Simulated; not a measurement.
# Amorphous 59Al₂O₃–41CaO (mol %): pair distribution functions

Amorphous 59Al₂O₃–41CaO (mol %) at 3.20 g/cm³. The cell comes from a melt at 4000 K, run with the pair potential of Pedone and co-workers (2006) and cooled to 300 K at 10 K/ps. After that the atoms were relaxed with PBE in the fixed cell. At this density PBE finds a pressure of 5.3 GPa: the cell would rather grow. g(r) compares the number of pairs at each distance with that of a uniform spread of atoms, here smoothed by 0.05 Å.

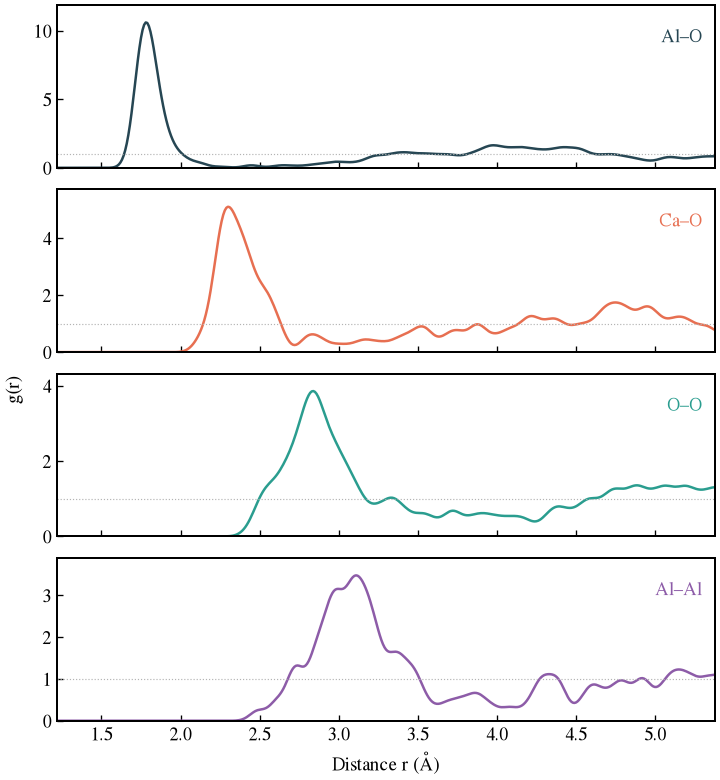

g(r) of Al–O peaks at 1.8 Å. Counted to 2.3 Å, an Al atom has 4.4 O neighbours on average. g(r) of Ca–O peaks at 2.3 Å. Counted to 2.8 Å, a Ca atom has 6.0 O neighbours on average, and 0.1 Å less or more makes that 5.8 or 6.3. Beyond 5.4 Å, half the width of the box, the cell's own copies would show.

Values given without a source come from calculations.

Cost of the run (relaxation of atoms, PBE, Ca12Al34O63, 109 atoms, k-mesh 1×1×1, cutoff 420 eV): 2 min of wall time on 4 threads of Arm Neoverse V1, shared host.
